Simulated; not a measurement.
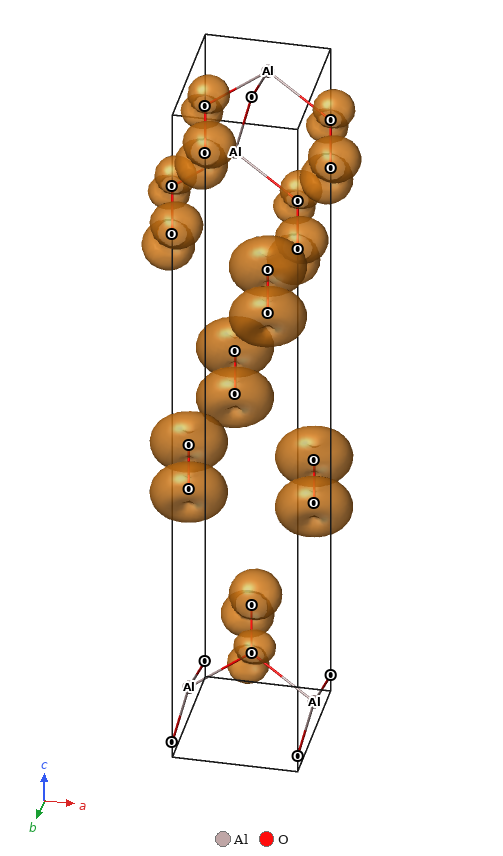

AlO$_{5}$. Isosurfaces of the magnetisation density (up minus down) at +0.08 (orange) and −0.08 e/Å³ (purple), seen at an oblique angle. Sticks mark near contacts.

Space group Pmmn; a generated structure, not necessarily the stable one; spin-polarised.

Theory: DFT PBE, scalar-relativistic, plane waves, PAW.

In a PAW calculation such maps are meaningful between the atoms, not at the nuclei.

```xyz
12
Lattice="3.0518 0.0000 0.0000 0.0000 3.6821 0.0000 0.0000 0.0000 18.0914" Properties=species:S:1:pos:R:3 pbc="T T T"
Al    1.5259    0.0000   17.2578
Al    0.0000    1.8410    0.8337
O     0.0000    1.8410    6.4306
O     0.0000    1.8410    7.6485
O     1.5259    0.0000   11.6608
O     1.5259    0.0000   10.4429
O     0.0000    0.0000   16.0829
O     0.0000    0.0000   14.7364
O     1.5259    1.8410   17.6516
O     1.5259    1.8410    2.0085
O     1.5259    1.8410    3.3551
O     0.0000    0.0000    0.4398
```

Q: Which atoms carry the moments, and with what signs?

A: The largest spin moments sit on O: +0.5 μB (×6) in one cell of 12 atoms, with smaller moments on other sites: O (up to +0.16 μB): parallel moments (a ferromagnetic arrangement) in this solution. The cell of the calculation (12 atoms) carries 6.0 μB of net spin moment. Only one sign reaches the isovalue.

Time and hardware: the run behind this (12 atoms in its input, 3 SCF iterations) needed 5.5 min on one thread of Arm Neoverse V1, with a peak memory of 1.4 GiB. Launch command: `dft run input.yaml --threads 1 --pin off --max-ram 2560MiB --backend cpu --events-out ev --progress --plain --runs-dir out`. The host was shared, so the time is rough. The program was a development build.
